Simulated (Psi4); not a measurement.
SiH3 (charge +1): property calculation

The run: property calculation of SiH3, charge +1. Method and program: PBE0/cc-pVDZ-DK, RKS, sfX2C (Psi4 1.11).

The geometry comes from this level: PBE0-D4/def2-TZVP.

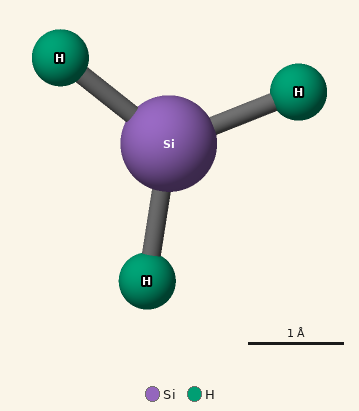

The structure as given in the input (ball-and-stick view, seen on its broad side). Bond lengths as drawn: H–Si 1.47 Å.

### Input (calc.inp)
```
memory 1600 mb

molecule {
  1 1
  Si     0.00000000     0.00000000     0.00000000
  H      1.29805288     1.27632102     2.10326518
  H     -0.22374357    -2.77260617    -0.01870829
  H     -1.07430930     1.49609617    -2.08455689
  units bohr
  symmetry c1
}

set basis cc-pVDZ-DK
set puream true
set scf_type pk
set dft_radial_points 99
set dft_spherical_points 590
set relativistic x2c

e, wfn = energy('pbe0', return_wfn=True)
oeprop(wfn, 'DIPOLE', 'QUADRUPOLE', 'MULLIKEN_CHARGES', 'LOWDIN_CHARGES')
```

Machine: 1 thread of AMD EPYC (Zen 3), 24 GiB of memory available, shared host.

Run as:
```bash
psi4 -n 1 calc.inp calc.out
```

### Output
```
Psi4 1.11 release

Relativistic analytic gradients are not implemented yet, re-routing to finite differences.

   => Loading Basis Set <=

    Name: CC-PVDZ-DK
    Role: ORBITAL
    Keyword: BASIS

         ---------------------------------------------------------
                                   SCF
                              RKS Reference
                        1 Threads,   1525 MiB Core
         ---------------------------------------------------------

  ==> Geometry <==

    Molecular point group: c1
    Full point group: C1

    Geometry (in Bohr), charge = 1, multiplicity = 1:

       Center              X                  Y                   Z               Mass
    ------------   -----------------  -----------------  -----------------  -----------------
         SI          -0.000000000325     0.000006143752    -0.000000000000    27.976926534650
         H            1.298052879675     1.276327163752     2.103265180000     1.007825032230
         H           -0.223743570325    -2.772600026248    -0.018708290000     1.007825032230
         H           -1.074309300325     1.496102313752    -2.084556890000     1.007825032230

  Running in c1 symmetry.

  Rotational constants: A =      5.14663  B =      5.14616  C =      2.57320 [cm^-1]
  Rotational constants: A = 154292.22891  B = 154278.01577  C =  77142.56101 [MHz]
  Nuclear repulsion =   15.721450090916820

  Charge       = 1
  Multiplicity = 1
  Electrons    = 16
  Nalpha       = 8
  Nbeta        = 8

  ==> Algorithm <==

  SCF Algorithm Type is PK.
  DIIS enabled.
  MOM disabled.
  Fractional occupation disabled.
  Guess Type is SAD.
  Energy threshold   = 1.00e-06
  Density threshold  = 1.00e-06
  Integral threshold = 1.00e-12

  ==> Primary Basis <==

  Basis Set: CC-PVDZ-DK
    Blend: CC-PVDZ-DK
    Number of shells: 17
    Number of basis functions: 33
    Number of Cartesian functions: 34
    Spherical Harmonics?: true
    Max angular momentum: 2

  ==> DFT Potential <==

   => LibXC <=

    Version 7.1.2

   => Composite Functional: PBE0 <=

    PBE0 Hyb-GGA Exchange-Correlation Functional

    Deriv               =              1
    GGA                 =           TRUE
    Meta                =          FALSE

    Exchange Hybrid     =           TRUE
    MP2 Hybrid          =          FALSE

   => Exchange Functionals <=

    0.7500   Perdew, Burke & Ernzerhof

   => Exact (HF) Exchange <=

    0.2500               HF

   => Correlation Functionals <=

    1.0000   Perdew, Burke & Ernzerhof

   => LibXC Density Thresholds  <==

    XC_HYB_GGA_XC_PBEH:  1.00E-15

   => Molecular Quadrature <=

    Radial Scheme          =       TREUTLER
    Pruning Scheme         =           NONE
    Nuclear Scheme         =       TREUTLER

    Blocking Scheme        =         OCTREE
    BS radius alpha        =              1
    Pruning alpha          =              1
    Radial Points          =             99
    Spherical Points       =            590
    Total Points           =         223884
    Total Blocks           =           1675
    Max Points             =            256
    Max Functions          =             33
    Weights Tolerance      =       1.00E-15

   => Loading Basis Set <=

    Name: (CC-PVDZ-DK AUX)
    Role: DECON
    Keyword: BASIS_RELATIVISTIC

  ==> Integral Setup <==

  Using in-core PK algorithm.
   Calculation information:
      Number of atoms:                   4
      Number of AO shells:              17
      Number of primitives:             65
      Number of atomic orbitals:        34
      Number of basis functions:        33

      Integral cutoff                 1.00e-12
      Number of threads:                 1

  Performing in-core PK
  Using 315282 doubles for integral storage.
  We computed 11781 shell quartets total.
  Whereas there are 11781 unique shell quartets.

  ==> DiskJK: Disk-Based J/K Matrices <==

    J tasked:                  Yes
    K tasked:                  Yes
    wK tasked:                  No
    Memory [MiB]:              927
    Schwarz Cutoff:          1E-12

  Cached 100.0% of DFT collocation blocks in 0.212 [GiB].

 OEINTS: Using relativistic (X2C) overlap, kinetic, and potential integrals.
         ------------------------------------------------------------
         Spin-Free X2C Integrals at the One-Electron Level (SFX2C-1e)
         ------------------------------------------------------------

  ==> X2C Options <==

    Computational Basis: CC-PVDZ-DK
    X2C Basis: (CC-PVDZ-DK AUX)
    The X2C Hamiltonian will be computed in the X2C Basis

    Comparing only 33 out of 62 elements of H_Dirac

    The 1-norm of |H_X2C - H_Dirac| is: 35.417009652948

    WARNING: The X2C and Dirac Hamiltonians have substatially different eigenvalues!
             This is probably caused by the recontraction of the basis set.

  Minimum eigenvalue in the overlap matrix is 2.4954159026E-02.
  Reciprocal condition number of the overlap matrix is 7.0592993086E-03.
    Using symmetric orthogonalization.

  ==> Pre-Iterations <==

  SCF Guess: Superposition of Atomic Densities via on-the-fly atomic UHF (no occupation information).

   -------------------------
    Irrep   Nso     Nmo
   -------------------------
     A         33      33
   -------------------------
    Total      33      33
   -------------------------

  ==> Iterations <==

                        Total Energy        Delta E     RMS |[F,P]|

   @RKS iter SAD:  -291.35288741077909   -2.91353e+02   0.00000e+00
   @RKS iter   1:  -291.39983111675929   -4.69437e-02   2.04800e-03 ADIIS/DIIS
   @RKS iter   2:  -291.40242511565731   -2.59400e-03   5.75485e-04 ADIIS/DIIS
   @RKS iter   3:  -291.40271340245141   -2.88287e-04   1.47217e-04 ADIIS/DIIS
   @RKS iter   4:  -291.40272932128403   -1.59188e-05   5.28959e-06 DIIS
   @RKS iter   5:  -291.40272935860781   -3.73238e-08   3.94563e-07 DIIS
  Energy and wave function converged.

  ==> Post-Iterations <==

   Electrons on quadrature grid:
      Ntotal   =   16.0000000330 ; deviation = 3.304e-08

    Orbital Energies [Eh]
    ---------------------

    Doubly Occupied:

       1A    -66.763100     2A     -5.702248     3A     -4.018101
       4A     -4.005998     5A     -4.005998     6A     -0.835761
       7A     -0.649997     8A     -0.649988

    Virtual:

       9A     -0.377031    10A     -0.218755    11A     -0.177684
      12A     -0.177669    13A      0.001666    14A      0.036656
      15A      0.036659    16A      0.064694    17A      0.064698
      18A      0.084550    19A      0.223934    20A      0.223943
      21A      0.251209    22A      0.394845    23A      0.570752
      24A      0.570791    25A      0.955159    26A      1.104077
      27A      1.202638    28A      1.202662    29A      1.341538
      30A      1.341583    31A      1.538266    32A      1.799237
      33A      1.799245

    Final Occupation by Irrep:
              A
    DOCC [     8 ]
    NA   [     8 ]
    NB   [     8 ]

  @RKS Final Energy:  -291.40272935860781

   => Energetics <=

    Nuclear Repulsion Energy =             15.7214500909168198
    One-Electron Energy =                -429.3895743231423694
    Two-Electron Energy =                 138.6243512638987170
    DFT Exchange-Correlation Energy =     -16.3589563902809658
    Empirical Dispersion Energy =           0.0000000000000000
    VV10 Nonlocal Energy =                  0.0000000000000000
    Total Energy =                       -291.4027293586078144

Computation Completed

Properties will be evaluated at   0.000000,   0.000000,   0.000000 [a0]

Properties computed using the SCF density matrix

 Multipole Moments:

 ------------------------------------------------------------------------------------
     Multipole            Electronic (a.u.)      Nuclear  (a.u.)        Total (a.u.)
 ------------------------------------------------------------------------------------

 L = 1.  Multiply by 2.5417464519 to convert [e a0] to [Debye]
 Dipole X            :         -0.0000022            0.0000000           -0.0000022
 Dipole Y            :          0.0001199           -0.0000845            0.0000354
 Dipole Z            :         -0.0000050            0.0000000           -0.0000050
 Magnitude           :                                                    0.0000358

 ------------------------------------------------------------------------------------

	total time  =          3 seconds =       0.05 minutes

Properties will be evaluated at   0.000000,   0.000000,   0.000000 [a0]
OEProp: No title given, name of density matrix used for the following properties is 'SCF density'

 Multipole Moments:

 ------------------------------------------------------------------------------------
     Multipole            Electronic (a.u.)      Nuclear  (a.u.)        Total (a.u.)
 ------------------------------------------------------------------------------------

 L = 1.  Multiply by 2.5417464519 to convert [e a0] to [Debye]
 Dipole X            :         -0.0000022            0.0000000           -0.0000022
 Dipole Y            :          0.0001199           -0.0000845            0.0000354
 Dipole Z            :         -0.0000050            0.0000000           -0.0000050
 Magnitude           :                                                    0.0000358

 L = 2.  Multiply by 1.3450342976 to convert [e a0^2] to [Debye ang]
 Quadrupole XX       :        -10.1494470            2.8891429           -7.2603041
 Quadrupole XY       :         -0.7294717            0.6698149           -0.0596568
 Quadrupole XZ       :         -5.4164474            4.9737941           -0.4426533
 Quadrupole YY       :        -19.5864306           11.5546441           -8.0317866
 Quadrupole YZ       :          0.4163752           -0.3823853            0.0339899
 Quadrupole ZZ       :        -16.5530773            8.7694518           -7.7836255
 Traceless XX        :          5.2802046           -4.8486033            0.4316013
 Traceless YY        :         -4.1567790            3.8168978           -0.3398812
 Traceless ZZ        :         -1.1234257            1.0317056           -0.0917201

 ------------------------------------------------------------------------------------
  Mulliken Charges: (a.u.)
   Center  Symbol    Alpha    Beta     Spin     Total
       1    SI     6.66964  6.66964  0.00000  0.66072
       2     H     0.44345  0.44345  0.00000  0.11309
       3     H     0.44346  0.44346  0.00000  0.11309
       4     H     0.44345  0.44345  0.00000  0.11310

   Total alpha =  8.00000, Total beta =  8.00000, Total charge =  1.00000

  Lowdin Charges: (a.u.)
   Center  Symbol    Alpha    Beta     Spin     Total
       1    SI     6.53592  6.53592  0.00000  0.92816
       2     H     0.48803  0.48803  0.00000  0.02394
       3     H     0.48803  0.48803  0.00000  0.02394
       4     H     0.48803  0.48803  0.00000  0.02395

  Total alpha =  8.00000, Total beta =  8.00000, Total charge =  1.00000

    Psi4 run time: 0:00:03.32
```

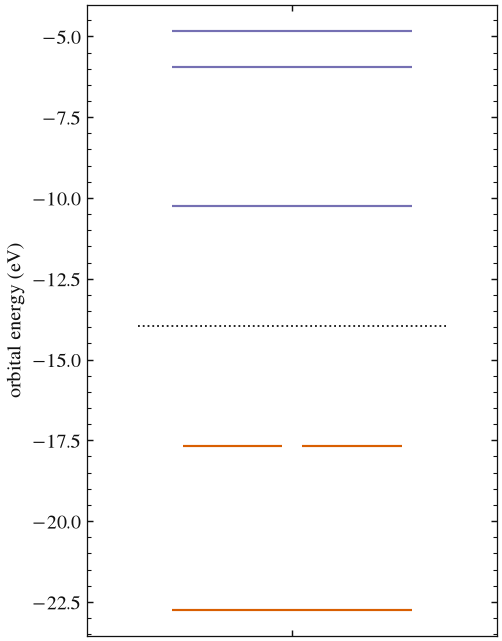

Orbital energies near the frontier; the dotted line parts filled from empty levels, and levels within 0.02 eV of each other stand side by side. Highest filled −17.69 eV, lowest empty −10.26 eV, 7.43 eV apart.

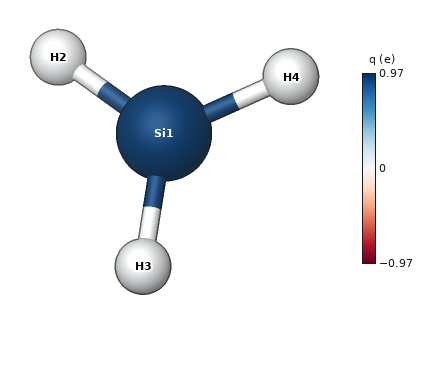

Löwdin charges, as the colour of each atom (ball-and-stick view, seen at a tilt; atoms are numbered from 1 in the order of the input). By element: Si +0.93 and H +0.02 e.

### Summary

| quantity | value |
| --- | --- |
| outcome | converged |
| total energy | −291.402729 hartree |
| basis functions | 33 |
| HOMO | −17.69 eV |
| LUMO | −10.26 eV |
| wall time | 4.8 s |
| peak memory | 0.54 GiB |
